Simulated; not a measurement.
Geometry relaxation, with input and output: MoIr4 (part 1 of 2)

- system: MoIr4 (5 atoms in the cell)
- method: DFT PBE, scalar-relativistic, plane waves, PAW, spin-polarised

The structure was made by a generator, so it may or may not be a known phase.

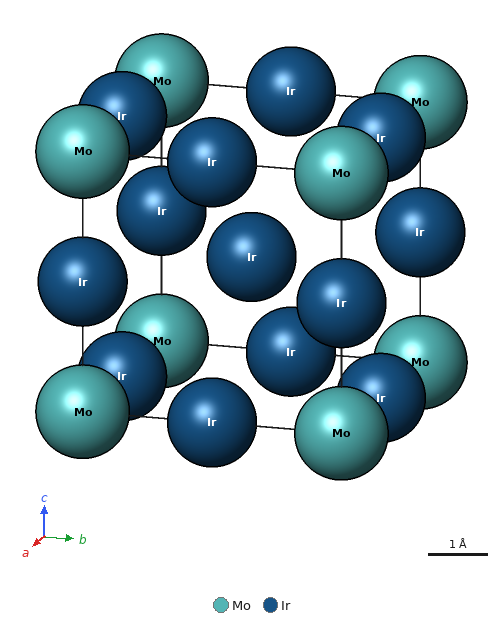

Fig. 1: The input geometry (spheres-only view of the cell of the calculation, seen slightly off an axis). An atom can appear more than once, as a periodic image.

Input file
```yaml
crystal:
  lattice:
    - [4.6281228469, 0.0, 0.0]
    - [0.0, 4.6281228469, 0.0]
    - [0.0, 0.0, 4.6281228469]
  atoms:
    - { symbol: Mo, position: [0.0, 0.0, 0.0] }
    - { symbol: Ir, position: [0.5, 0.0, 0.0], spin: 0.13 }
    - { symbol: Ir, position: [0.0, 0.5, 0.0], spin: 0.13 }
    - { symbol: Ir, position: [0.0, 0.0, 0.5], spin: 0.13 }
    - { symbol: Ir, position: [0.5, 0.5, 0.5], spin: 0.8 }
basis:
  ecutwfc: 420
kpoints:
  mp_grid: { grid: [8, 8, 8] }
hamiltonian:
  xc: pbe
scf:
  occupations: { method: gaussian, width: 0.1 }
output:
  forces: true
  stress: true
  eigenvalues: true
  populations: true
magnetization:
  spin_polarized: true
relax:
  adjacent_minimum: "off"
  f_tol: 0.01
  max_steps: 80
  cell: { stress_tol: 0.05 }
```

Run as:
```bash
dft run input.yaml --threads 1 --pin off --max-ram 2560MiB --backend cpu --events-out ev --progress --plain --runs-dir out
```

Output
```
Engine: dft, x86_64-unknown-linux-gnu
Pseudopotentials: kind: paw
Pseudopotential: Mo, paw, valence charge 14, recommended cutoff 420 eV (normal), Mo.paw
Pseudopotential: Ir, paw, valence charge 17, recommended cutoff 420 eV (normal), Ir.paw
Functional definition: PBE
  parameter kappa = 0.804
  parameter beta = 0.06672455060314922
  exchange = pbe_x(kappa = kappa, mu = beta*pi^2/3)
  correlation = pbe_c(beta = beta)
Crystal: 5 atoms, lattice volume = 99.132 Å³
Basis set: ecut = 420 eV, 1935 PW (Γ), exchange–correlation on 64×64×64 points (8 copies of the dense FFT grid, shifted against one another)
Bands: 50, of which v1, the nominal top of the filled ones, is band 41 counted from 1 (40 counted from 0)
Symmetry: 48 space group operations
Space group: Pm-3m (ITA 221), of the structure as read, at distance tolerance 4.6e-5 Å
Magnetic group: BNS 221.92 (UNI 1594), of the structure as read, at distance tolerance 4.6e-5 Å
k-points: 35 of 512
Non-local potential: Mo, projectors of the file, l = 0: 3, l = 1: 2, l = 2: 2, l = 3: 1
Non-local potential: Ir, projectors of the file, l = 0: 3, l = 1: 2, l = 2: 2, l = 3: 1
PAW form: soft (Blöchl's): semilocal exchange-correlation on the pseudo side does not see the compensation charge
PAW one-centre angular grid: Mo, 590 points (default); XC on 64 Gauss nodes
PAW one-centre angular grid: Ir, 590 points (default); XC on 64 Gauss nodes
Initial density: superposition of atomic densities (chi_scale 0.1, normalization cell)
Starting moments: Σ|m| = 1.19 μB on 4 of 5 sites
Initial wavefunctions: pseudopotential atomic-orbital guess
Functional: x = pbe(κ = 0.804, μ = 0.2195149727645171), c = pbe(β = 0.06672455060314922)
iter 1 solved again at ethr=2.43e-3 eV; its pass at ethr=3.10e-3 eV (dr2=1.99e0 eV) is discarded
SCF iter   1: F=—  HF=-52685.081218 eV  |F-HF|=—  |Δ(HF+E_count)|=         —  Δρ=2.39e-2 (↑2.39e-2 ↓2.37e-2)  dr2=1.99e0  dr2_m=1.01e-2  M=1.031 μB ∫|m|=1.042 μB  β_m=0.30  ethr=2.43e-3  ⟨swp⟩=1.0  Hψ=15656  notcnv=0
Mixer restart at iter 1: flushing history
preconditioner: auto → Kerker (q_TF=auto, 2.643 Å⁻¹)  [metal: Δε(μ)=0.002 eV  Ē_g=4.870 eV  σ=0.100 eV  W_gap=0.01  n_scr=26 (ndim 8)  ℏωp=24.2 eV  f_vac=0.000  D(μ)=10.23/eV (n_scr^D=146)]
spin=Collinear: Kerker preconditioning applied to the charge; magnetization (m = ρ↑ − ρ↓) channel mixes plain (no charge-response kernel on spin).
SCF iter   2: F=—  HF=-52685.881301 eV  |F-HF|=—  |Δ(HF+E_count)|=   8.00e-1  Δρ=1.69e-2 (↑1.69e-2 ↓1.66e-2)  dr2=8.89e-1  dr2_m=5.66e-3  M=1.011 μB ∫|m|=1.026 μB  β_m=0.60  ethr=2.43e-3  ⟨swp⟩=2.0  Hψ=5064  notcnv=0  defer=1
SCF iter   3: F=—  HF=-52686.958761 eV  |F-HF|=—  |Δ(HF+E_count)|=    1.08e0  Δρ=4.32e-3 (↑3.90e-3 ↓4.32e-3)  dr2=5.32e-2  dr2_m=1.01e-3  M=0.906 μB ∫|m|=0.943 μB  β_m=0.80  ethr=1.08e-3  ⟨swp⟩=2.9  Hψ=7022  notcnv=0  defer=11
SCF iter   4: F=—  HF=-52687.023392 eV  |F-HF|=—  |Δ(HF+E_count)|=         —  Δρ=7.26e-3 (↑6.15e-3 ↓7.26e-3)  dr2=1.14e-2  dr2_m=3.82e-2  M=0.403 μB ∫|m|=0.462 μB  β_m=0.80  ethr=6.49e-5  ⟨swp⟩=2.0  Hψ=5907  notcnv=0  defer=23
Mixer restart at iter 4: flushing history
SCF iter   5: F=—  HF=-52687.030057 eV  |F-HF|=—  |Δ(HF+E_count)|=   6.67e-3  Δρ=4.45e-3 (↑3.80e-3 ↓4.45e-3)  dr2=3.10e-3  dr2_m=1.48e-2  M=0.220 μB ∫|m|=0.265 μB  β_m=0.84  ethr=1.39e-5  ⟨swp⟩=2.0  Hψ=5218  notcnv=0  defer=20
SCF iter   6: F=—  HF=-52687.028667 eV  |F-HF|=—  |Δ(HF+E_count)|=   1.39e-3  Δρ=9.55e-4 (↑9.55e-4 ↓5.13e-4)  dr2=2.82e-3  dr2_m=2.03e-4  M=0.030 μB ∫|m|=0.043 μB  β_m=0.83  ethr=3.77e-6  ⟨swp⟩=2.0  Hψ=6246  notcnv=0  defer=61
SCF iter   7: F=—  HF=-52687.029157 eV  |F-HF|=—  |Δ(HF+E_count)|=   4.90e-4  Δρ=3.45e-4 (↑3.45e-4 ↓2.98e-4)  dr2=6.19e-4  dr2_m=1.48e-5  M=0.007 μB ∫|m|=0.012 μB  β_m=0.92  ethr=3.44e-6  ⟨swp⟩=1.9  Hψ=4697  notcnv=0  defer=38
SCF iter   8: F=—  HF=-52687.029318 eV  |F-HF|=—  |Δ(HF+E_count)|=   1.61e-4  Δρ=2.03e-4 (↑1.94e-4 ↓2.03e-4)  dr2=4.72e-5  dr2_m=2.58e-5  M=0.009 μB ∫|m|=0.012 μB  β_m=0.96  ethr=7.54e-7  ⟨swp⟩=2.0  Hψ=4995  notcnv=0  defer=34
SCF iter   9: F=—  HF=-52687.029060 eV  |F-HF|=—  |Δ(HF+E_count)|=   2.58e-4  Δρ=7.64e-5 (↑4.29e-5 ↓7.64e-5)  dr2=4.27e-6  dr2_m=1.95e-6  M=0.002 μB ∫|m|=0.003 μB  β_m=0.96  ethr=5.75e-8  ⟨swp⟩=2.0  Hψ=5517  notcnv=0  defer=37
SCF iter  10: F=—  HF=-52687.029066 eV  |F-HF|=—  |Δ(HF+E_count)|=   6.01e-6  Δρ=2.42e-5 (↑1.02e-5 ↓2.42e-5)  dr2=3.64e-7  dr2_m=7.25e-8  M=-0.000 μB ∫|m|=0.000 μB  β_m=0.98  ethr=5.21e-9  ⟨swp⟩=2.0  Hψ=5803  notcnv=0  defer=38
SCF iter  11: F=—  HF=-52687.029066 eV  |F-HF|=—  |Δ(HF+E_count)|=   2.02e-7  Δρ=7.07e-6 (↑3.70e-6 ↓7.07e-6)  dr2=4.03e-8  dr2_m=9.05e-9  M=-0.000 μB ∫|m|=0.000 μB  β_m=0.99  ethr=4.44e-10  ⟨swp⟩=2.5  Hψ=5731  notcnv=0  defer=38
SCF iter  12: F=—  HF=-52687.029067 eV  |F-HF|=—  |Δ(HF+E_count)|=   2.97e-8  Δρ=1.74e-6 (↑1.17e-6 ↓1.74e-6)  dr2=2.97e-9  dr2_m=1.13e-9  M=0.000 μB ∫|m|=0.000 μB  β_m=1.00  ethr=4.91e-11  ⟨swp⟩=2.0  Hψ=5770  notcnv=0  defer=38
SCF iter  13: F=—  HF=-52687.029067 eV  |F-HF|=—  |Δ(HF+E_count)|=   1.12e-9  Δρ=1.66e-7 (↑1.66e-7 ↓1.51e-7)  dr2=4.88e-11  dr2_m=1.06e-11  M=0.000 μB ∫|m|=0.000 μB  β_m=1.00  ethr=3.62e-12  ⟨swp⟩=2.1  Hψ=4780  notcnv=0  defer=38
SCF iter  14: F=-52687.029067 eV  HF=-52687.029067 eV  |F-HF|=2.76e-10  |Δ(HF+E_count)|=  1.46e-11  Δρ=1.90e-7 (↑1.90e-7 ↓1.64e-7)  dr2=3.24e-10  dr2_m=2.65e-13  M=0.000 μB ∫|m|=0.000 μB  ethr=1.00e-12  ⟨swp⟩=5.3  Hψ=8462  notcnv=0
WARN: the starting moments were not kept: the SCF closed with an absolute magnetisation of 2.7e-6 μB, where they sum to 1.19 μB in size (4 sites). That is at most 0.1 of that sum. Measured as dr2_m measures the in/out step, that magnetisation stands 1.4e-12 eV from none, at or under the dr2_threshold of 1.0e-7 eV: it is no larger than a step whose dr2_m would equal this threshold. The system may hold no moment; this SCF shows only that its start led to no more than that. To try another start: raise the starting moments (crystal.atoms[].spin, magnetization.per_species, magnetization.initial_magnetization, or on a non-collinear deck that types none of these the spinor_matrix: blocks that start its atoms; where the total moment is fixed, keep their sum and leave initial_magnetization as it is; typed ones take the place of any that the run laid by itself, positive ones on a crystal's lanthanoids without a Hubbard term where scf.initial_density.shell_occupations: [] is typed) or, if the notice of its spin-set hold's release reads "site moments contracting" or "site moments show no strong build", lengthen the hold (scf.mixing.spin_hold: { on: { confirm: 4 } }). Each may lead to a state that holds a moment. A second SCF, from the converged charge density, with the starting moments and any scf.initial_density.shell_occupations laid on it anew, would have followed, and was not run: the deck does not ask for one (magnetization.retry_lost_moments is false, the default). To let it run, set magnetization.retry_lost_moments: true and run the deck again, where that key's refused combinations let it; where memory then withholds it, that run's warning says so.
SCF 1 converged in 14 iterations: F = -52687.029067 eV  dr2 = 3.24e-10
  greatest PAW one-centre occupation: 1.001 electrons in one spin orbital (limit 2), on the Ir atom at site 2 (counted from 0), in its partial waves of l = 1
relax step   1: F+E_penalty+E_count = -52687.02906651 eV  Δ(F+E_penalty+E_count) = +0.000e0 eV  max|allowed force component| = 2.566e-29 eV/Å  Δτ_max = 0.0000 Å  P = -0.632 GPa  Ω = 99.132 Å³  (14 SCF iters, dr2 threshold 1.00e-7 eV, accepted)
Crystal: 5 atoms, lattice volume = 98.511 Å³
Initial density: handed on by an earlier stage of this run
Starting moments: Σ|m| = 1.19 μB on 4 of 5 sites; this step starts from the density that it was given
Initial wavefunctions: those handed on with the density
iter 1 solved again at ethr=5.95e-7 eV; its pass at ethr=3.10e-3 eV (dr2=4.88e-4 eV) is discarded
SCF iter   1: F=—  HF=-52687.029742 eV  |F-HF|=—  |Δ(HF+E_count)|=         —  Δρ=2.72e-4 (↑2.40e-4 ↓2.72e-4)  dr2=4.21e-4  dr2_m=1.84e-6  M=0.007 μB ∫|m|=0.008 μB  β_m=0.65  ethr=5.95e-7  ⟨swp⟩=2.0  Hψ=13611  notcnv=0
preconditioner: auto → Kerker (q_TF=auto, 1.988 Å⁻¹)  [metal: Δε(μ)=0.029 eV  Ē_g=4.856 eV  σ=0.100 eV  W_gap=0.16  n_scr=18 (ndim 8)  ℏωp=24.2 eV  f_vac=0.000  D(μ)=6.55/eV (n_scr^D=80)]
spin=Collinear: Kerker preconditioning applied to the charge; magnetization (m = ρ↑ − ρ↓) channel mixes plain (no charge-response kernel on spin).
SCF iter   2: F=—  HF=-52687.029625 eV  |F-HF|=—  |Δ(HF+E_count)|=   1.17e-4  Δρ=1.41e-4 (↑1.32e-4 ↓1.41e-4)  dr2=1.12e-4  dr2_m=8.58e-7  M=0.004 μB ∫|m|=0.005 μB  β_m=0.38  ethr=5.14e-7  ⟨swp⟩=2.0  Hψ=4965  notcnv=0
SCF iter   3: F=—  HF=-52687.029666 eV  |F-HF|=—  |Δ(HF+E_count)|=   4.12e-5  Δρ=5.97e-5 (↑5.85e-5 ↓5.97e-5)  dr2=7.77e-6  dr2_m=5.92e-7  M=0.004 μB ∫|m|=0.005 μB  β_m=0.69  ethr=1.37e-7  ⟨swp⟩=2.0  Hψ=4366  notcnv=0
SCF iter   4: F=—  HF=-52687.029746 eV  |F-HF|=—  |Δ(HF+E_count)|=   7.99e-5  Δρ=4.79e-5 (↑4.04e-5 ↓4.79e-5)  dr2=8.21e-6  dr2_m=7.07e-7  M=0.002 μB ∫|m|=0.002 μB  β_m=0.84  ethr=9.48e-9  ⟨swp⟩=2.0  Hψ=5376  notcnv=0
SCF iter   5: F=—  HF=-52687.029766 eV  |F-HF|=—  |Δ(HF+E_count)|=   2.00e-5  Δρ=1.13e-5 (↑1.13e-5 ↓8.49e-6)  dr2=6.63e-7  dr2_m=2.31e-8  M=0.000 μB ∫|m|=0.000 μB  β_m=0.92  ethr=9.48e-9  ⟨swp⟩=2.1  Hψ=5348  notcnv=0
SCF iter   6: F=—  HF=-52687.029766 eV  |F-HF|=—  |Δ(HF+E_count)|=   2.08e-7  Δρ=4.24e-6 (↑4.24e-6 ↓4.23e-6)  dr2=9.90e-8  dr2_m=1.99e-10  M=-0.000 μB ∫|m|=0.000 μB  β_m=0.88  ethr=8.09e-10  ⟨swp⟩=2.2  Hψ=6068  notcnv=0
SCF iter   7: F=—  HF=-52687.029766 eV  |F-HF|=—  |Δ(HF+E_count)|=   1.68e-7  Δρ=1.24e-6 (↑1.12e-6 ↓1.24e-6)  dr2=8.45e-9  dr2_m=2.45e-11  M=0.000 μB ∫|m|=0.000 μB  β_m=0.94  ethr=1.21e-10  ⟨swp⟩=2.0  Hψ=5388  notcnv=0
SCF iter   8: F=—  HF=-52687.029766 eV  |F-HF|=—  |Δ(HF+E_count)|=   4.04e-8  Δρ=9.69e-7 (↑6.70e-7 ↓9.69e-7)  dr2=5.99e-9  dr2_m=4.71e-11  M=0.000 μB ∫|m|=0.000 μB  β_m=0.97  ethr=1.03e-11  ⟨swp⟩=2.0  Hψ=5019  notcnv=0
SCF iter   9: F=-52687.029766 eV  HF=-52687.029766 eV  |F-HF|=6.05e-9  |Δ(HF+E_count)|=   1.20e-8  Δρ=8.92e-7 (↑6.83e-7 ↓8.92e-7)  dr2=6.43e-9  dr2_m=2.19e-11  M=0.000 μB ∫|m|=0.000 μB  ethr=7.30e-12  ⟨swp⟩=1.0  Hψ=9240  notcnv=0
the starting moments were not kept: the SCF closed with an absolute magnetisation of 2.9e-5 μB, where they sum to 1.19 μB in size (4 sites). That is at most 0.1 of that sum. Measured as dr2_m measures the in/out step, that magnetisation stands 1.5e-10 eV from none, at or under the dr2_threshold of 5.0e-7 eV: it is no larger than a step whose dr2_m would equal this threshold.
SCF 2 converged in 9 iterations: F = -52687.029766 eV  dr2 = 6.43e-9
  greatest PAW one-centre occupation: 1.001 electrons in one spin orbital (limit 2), on the Ir atom at site 1 (counted from 0), in its partial waves of l = 1
relax step   2: F+E_penalty+E_count = -52687.02976629 eV  Δ(F+E_penalty+E_count) = -6.998e-4 eV  max|allowed force component| = 1.746e-29 eV/Å  Δτ_max = 0.0000 Å  P = +0.377 GPa  Ω = 98.511 Å³  energy of the carried Pulay correction = +1.933e-4 eV  (9 SCF iters, dr2 threshold 5.00e-7 eV, accepted)
Crystal: 5 atoms, lattice volume = 98.742 Å³
iter 1 solved again at ethr=8.45e-8 eV; its pass at ethr=3.10e-3 eV (dr2=6.93e-5 eV) is discarded
SCF iter   1: F=—  HF=-52687.029960 eV  |F-HF|=—  |Δ(HF+E_count)|=         —  Δρ=1.02e-4 (↑8.98e-5 ↓1.02e-4)  dr2=5.97e-5  dr2_m=2.74e-7  M=-0.003 μB ∫|m|=0.003 μB  β_m=0.65  ethr=8.45e-8  ⟨swp⟩=2.0  Hψ=13430  notcnv=0
preconditioner: auto → Kerker (q_TF=auto, 1.987 Å⁻¹)  [metal: Δε(μ)=0.031 eV  Ē_g=4.844 eV  σ=0.100 eV  W_gap=0.17  n_scr=18 (ndim 8)  ℏωp=24.2 eV  f_vac=0.000  D(μ)=6.53/eV (n_scr^D=80)]
spin=Collinear: Kerker preconditioning applied to the charge; magnetization (m = ρ↑ − ρ↓) channel mixes plain (no charge-response kernel on spin).
SCF iter   2: F=—  HF=-52687.029943 eV  |F-HF|=—  |Δ(HF+E_count)|=   1.66e-5  Δρ=5.26e-5 (↑4.92e-5 ↓5.26e-5)  dr2=1.58e-5  dr2_m=1.14e-7  M=-0.002 μB ∫|m|=0.002 μB  β_m=0.38  ethr=7.28e-8  ⟨swp⟩=2.0  Hψ=4968  notcnv=0
SCF iter   3: F=—  HF=-52687.029949 eV  |F-HF|=—  |Δ(HF+E_count)|=   5.80e-6  Δρ=2.22e-5 (↑2.18e-5 ↓2.22e-5)  dr2=1.11e-6  dr2_m=7.81e-8  M=-0.002 μB ∫|m|=0.002 μB  β_m=0.69  ethr=1.92e-8  ⟨swp⟩=2.0  Hψ=4369  notcnv=0
SCF iter   4: F=—  HF=-52687.029960 eV  |F-HF|=—  |Δ(HF+E_count)|=   1.13e-5  Δρ=1.79e-5 (↑1.51e-5 ↓1.79e-5)  dr2=1.14e-6  dr2_m=9.96e-8  M=-0.001 μB ∫|m|=0.001 μB  β_m=0.84  ethr=1.36e-9  ⟨swp⟩=2.0  Hψ=5370  notcnv=0
SCF iter   5: F=—  HF=-52687.029963 eV  |F-HF|=—  |Δ(HF+E_count)|=   2.84e-6  Δρ=4.83e-6 (↑4.83e-6 ↓3.43e-6)  dr2=1.15e-7  dr2_m=4.18e-9  M=-0.000 μB ∫|m|=0.000 μB  β_m=0.92  ethr=1.36e-9  ⟨swp⟩=2.0  Hψ=5146  notcnv=0
SCF iter   6: F=—  HF=-52687.029963 eV  |F-HF|=—  |Δ(HF+E_count)|=   6.22e-8  Δρ=1.80e-6 (↑1.76e-6 ↓1.80e-6)  dr2=1.84e-8  dr2_m=1.16e-11  M=0.000 μB ∫|m|=0.000 μB  β_m=0.87  ethr=1.40e-10  ⟨swp⟩=2.3  Hψ=6155  notcnv=0
SCF iter   7: F=—  HF=-52687.029963 eV  |F-HF|=—  |Δ(HF+E_count)|=   1.61e-8  Δρ=5.66e-7 (↑5.34e-7 ↓5.66e-7)  dr2=1.94e-9  dr2_m=1.50e-12  M=-0.000 μB ∫|m|=0.000 μB  β_m=0.93  ethr=2.25e-11  ⟨swp⟩=2.0  Hψ=5345  notcnv=0
SCF iter   8: F=-52687.029963 eV  HF=-52687.029963 eV  |F-HF|=1.44e-7  |Δ(HF+E_count)|=   2.03e-8  Δρ=3.85e-6 (↑3.77e-6 ↓3.85e-6)  dr2=1.52e-7  dr2_m=3.25e-12  M=-0.000 μB ∫|m|=0.000 μB  ethr=2.36e-12  ⟨swp⟩=1.0  Hψ=8793  notcnv=0
the starting moments were not kept: the SCF closed with an absolute magnetisation of 1.1e-5 μB, where they sum to 1.19 μB in size (4 sites). That is at most 0.1 of that sum. Measured as dr2_m measures the in/out step, that magnetisation stands 2.3e-11 eV from none, at or under the dr2_threshold of 3.5e-7 eV: it is no larger than a step whose dr2_m would equal this threshold.
SCF 3 converged in 8 iterations: F = -52687.029963 eV  dr2 = 1.52e-7
```

Time and hardware: the PBE cell relaxation behind this (5 atoms in its input) took 3.3 min of wall time on one thread of Intel Xeon at 2.5 GHz (Skylake/Cascade Lake), with a peak memory of 0.59 GiB. The host was shared, so the time is rough. The program was a development build.
